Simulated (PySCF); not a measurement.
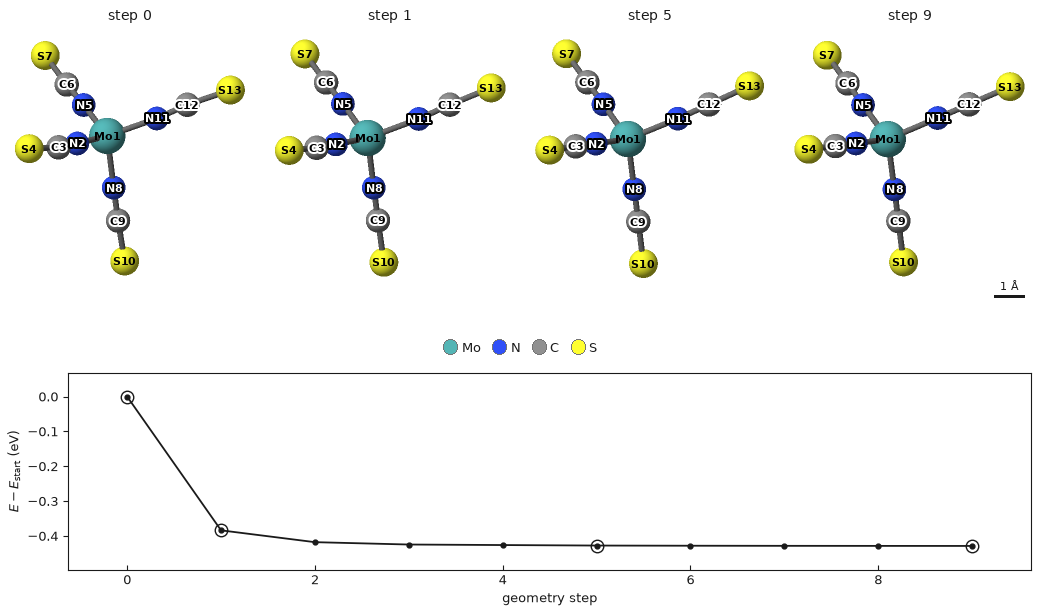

Frames of a relaxation of MoC4N4S4 (multiplicity 3), marked on the history of the run. Style: ball-and-stick. Shown from a free direction.

The start comes from GFN2-xTB. Its atoms were then displaced at random by about 0.03 Å.

Method: PySCF, PBE0-D3(BJ)/def2-SVP geometry optimisation, gas phase. 

Question: What happens along the run?

Answer: After 9 geometry steps the energy has fallen by 0.428 eV. The largest move after the best rigid fit is that of S13, 0.12 Å. Largest moves by element: S 0.12 Å, C 0.12 Å, Mo 0.11 Å, N 0.08 Å. Among the contacts that change: Mo1–N5 1.829 → 1.910 Å, Mo1–N8 1.971 → 1.911 Å, Mo1–N11 1.863 → 1.910 Å, C12–S13 1.606 → 1.569 Å. Bond angles that change, for instance: N2–C3–S4 172.1° → 179.8°, N8–C9–S10 174.8° → 179.8°, N2–Mo1–N5 113.6° → 109.1°. Cost: 33 min on 1 thread of Intel(R) Xeon(R) Processor @ 2.50GHz, with other jobs on the host. From step 0 to 1: S and C atoms move most (0.10 Å), energy −0.384 eV. From step 1 to 5: S13 moves most (0.10 Å), energy −0.044 eV. From step 5 to 9: S10 moves most (0.11 Å), energy −0.001 eV.

| step | E − E(0), eV |
| --- | --- |
| 0 | 0.0000 |
| 1 | -0.3837 |
| 2 | -0.4176 |
| 3 | -0.4244 |
| 4 | -0.4259 |
| 5 | -0.4273 |
| 6 | -0.4279 |
| 7 | -0.4282 |
| 8 | -0.4283 |
| 9 | -0.4285 |
